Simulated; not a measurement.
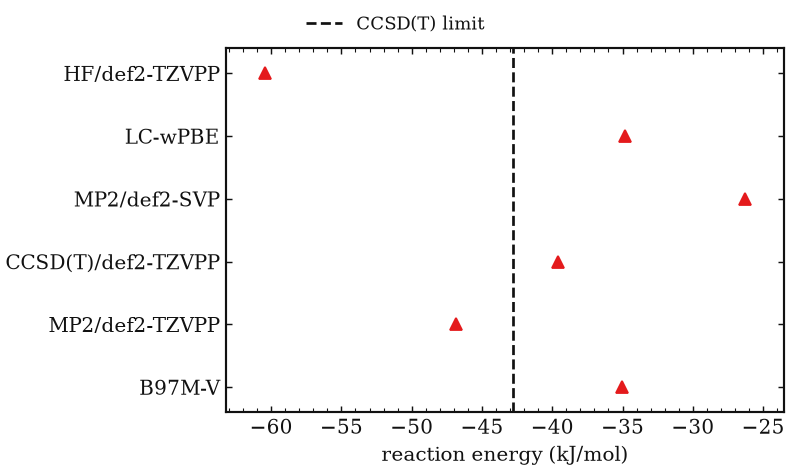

Electronic reaction energy of C₂H₈AlBO ([BH2][AlH][CH2]OC) + BH₂O₂Br (OB(O)Br) → C₂H₇AlO₂ (CO[CH2][AlH][OH]) + B₂H₃OBr (BB(O)Br) (SMILES in brackets) at several levels (functionals in def2-TZVPP unless a basis is named), isolated molecules at PBE0-D4 triple-zeta geometries, minima by their frequencies, no zero-point or thermal terms. The line is frozen-core CCSD(T) at the basis limit (MP2 extrapolated from triple and quadruple zeta, plus CCSD(T) less MP2 in a smaller set). No dispersion term is added to LC-wPBE. The distance of MP2/def2-SVP, CCSD(T)/def2-TZVPP and MP2/def2-TZVPP to the limit includes basis error.

**Which level comes closest to the line (CCSD(T) limit), and which misses most?**

Closest CCSD(T)/def2-TZVPP (−39.6 kJ/mol), against −42.8 kJ/mol; farthest HF/def2-TZVPP (−60.5 kJ/mol).

**What do zero-point energy and temperature add?**

Zero-point change −1.2 kJ/mol; at 298.15 K and 1 bar the CCSD(T) limit plus thermal terms gives an enthalpy of reaction of −41.7 and a free energy of −48.7 kJ/mol (harmonic PBE0-D4 modes, ideal gas).

Note: no scalar relativity up to krypton; outer-core shells are correlated without core-valence functions, which makes the correlated values less sure; one conformer of each flexible molecule.
